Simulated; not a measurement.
# Short-range order in 47SiO₂–40B₂O₃–7CaO–7Na₂O (mol %) glass

A 47SiO₂–40B₂O₃–7CaO–7Na₂O (mol %) glass at 2.34 g/cm³. 112 atoms were melted at 3000 K with Guillot and Sator's pair potential (2007) with the boron terms of Wang and co-workers (2018) and cooled to 300 K at 20 K/ps. After that cell and atoms were relaxed with PBE. g(r) compares the number of pairs at each distance with that of a uniform spread of atoms, here smoothed by 0.07 Å. Other pairs aren't drawn.

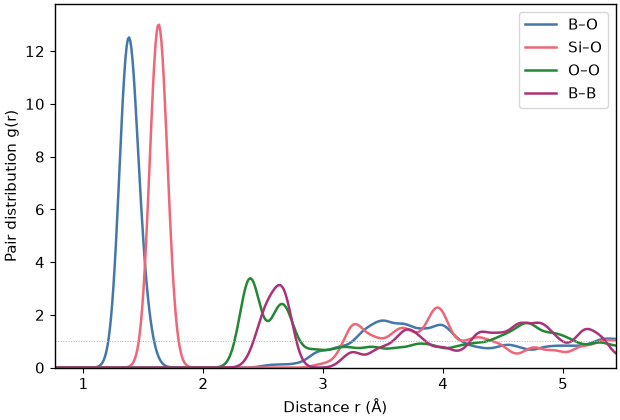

The B–O bonds average 1.40 Å, with a spread of 0.05 Å, and no B–O pair lies between 1.56 and 2.54 Å, so neighbours can be counted without a choice of cutoff: 3.17 for each B atom on average. The Si–O bonds average 1.63 Å, with a spread of 0.02 Å, and no Si–O pair lies between 1.71 and 2.97 Å, so neighbours can be counted without a choice of cutoff: every Si atom has four. Beyond 5.4 Å, half the width of the box, the cell's own copies would show.

Unless a measurement is named, the values are calculated.

Cost of the run (cell relaxation, PBE, Na2CaSi7B12O34, 112 atoms, k-mesh 1×1×1, cutoff 420 eV): 5.8 min of wall time on 4 threads of Arm Neoverse V2, shared host.
